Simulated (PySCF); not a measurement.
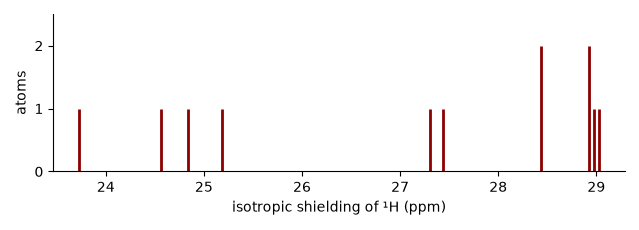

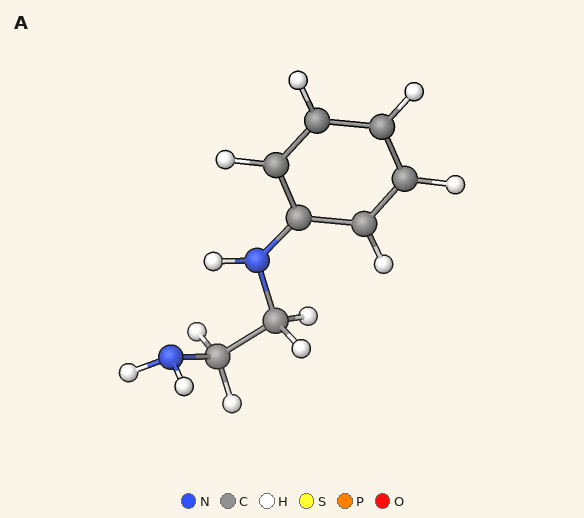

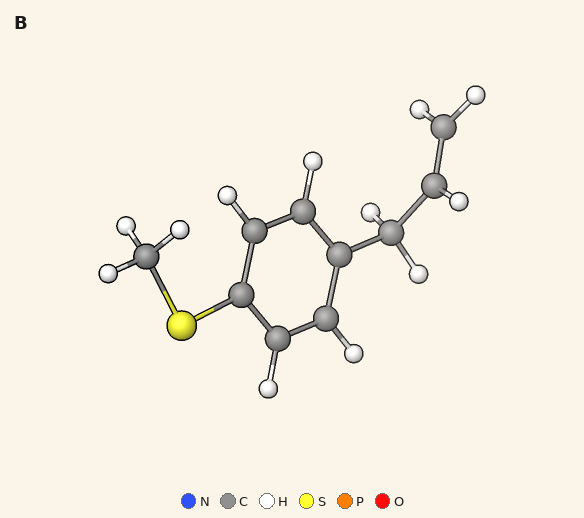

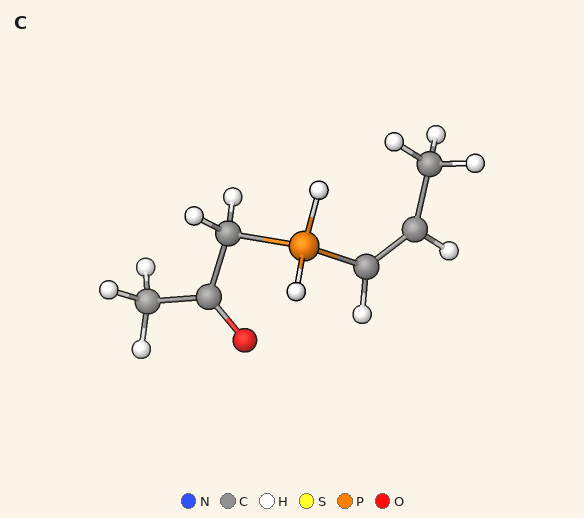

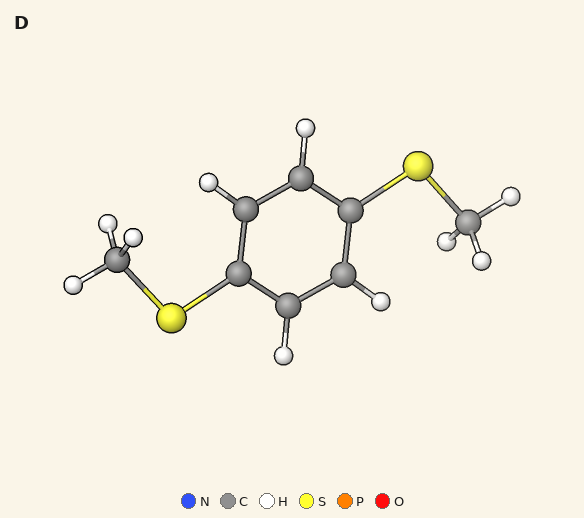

The sticks are computed shieldings of one of the molecules, for one fixed geometry (PBE0-D3(BJ)/def2-SVP) with near-equal lines merged to their mean. Low shielding means a high chemical shift. Method: GIAO PBE0/pcSseg-1 NMR shielding, non-relativistic, IEF-PCM water (PySCF 2.14.0).

**Match the spectrum to a structure.**

C, `C/C=C\[PH2+]CC(C)=O`. Its 12 H atoms give lines at 23.73, 24.57, 24.83, 25.18, 27.31, 27.44, 28.44 (2 atoms), 28.93 (2 atoms), 28.98, 29.02 ppm.

Time and hardware: 4 timed runs behind this (PBE0/pcSseg-1 NMR shielding; inputs of 20 to 23 atoms) took 30 to 51 s of wall time each, on one thread of various AMD EPYC and Intel Xeon processors. The hosts were shared with other jobs.
